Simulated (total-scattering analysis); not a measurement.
# G(r) of amorphous CaF₂

72 atoms of amorphous CaF₂ at 300 K were simulated by ab initio molecular dynamics, DFT, PBE-D3(BJ), Gaussian and plane waves, DZVP-MOLOPT-SR basis, GTH potentials, 400 Ry, CSVR thermostat, no spin, fixed volume, run in CP2K. The density is 2.52 g/cm³. All curves are averages over 1.2 ps. That is long enough for bond lengths and angles, too short for slow changes of the network. How it was made: a classical melt of ZrO2 with the elements renamed and the cell rescaled, then run at 2010 K with a minimal basis and set to 300 K at once. A quench of picoseconds leaves more of the melt's disorder than a real glass has.

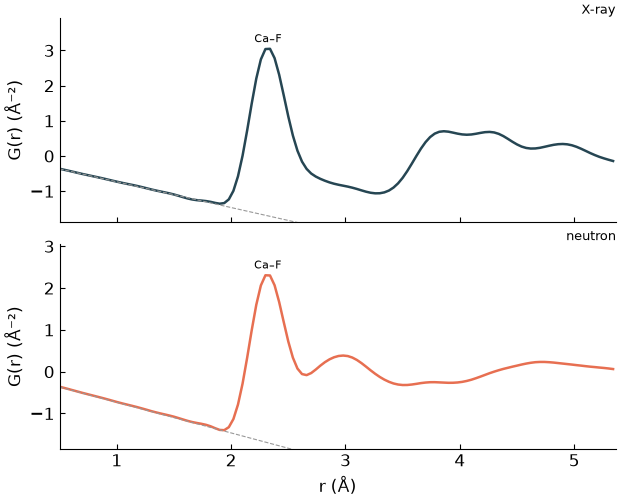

In the X-ray curve the peak at 2.32 Å comes mainly from Ca–F pairs. In the neutron curve the peak at 2.32 Å comes mainly from Ca–F pairs. X-rays bring out Ca–Ca (28 % of their weight at Q = 0, 9 % for neutrons), neutrons F–F (50 % against 22 %). Each Ca has 6.4 F neighbours up to 3.08 Å, the first minimum of that pair's own function. At small r no two atoms meet, and G(r) follows −4πρ₀r (dashed) with ρ₀ = 0.0583 atoms per Å³. Measured curves are checked by that slope. The curves include the broadening of a measurement up to Q = 20 Å⁻¹ with a Lorch window.

Run time: 2.1 h on 4 MPI ranks of Arm Neoverse V1, shared host (CP2K, dynamics, PBE-D3(BJ), CaF2, 72 atoms, basis DZVP).
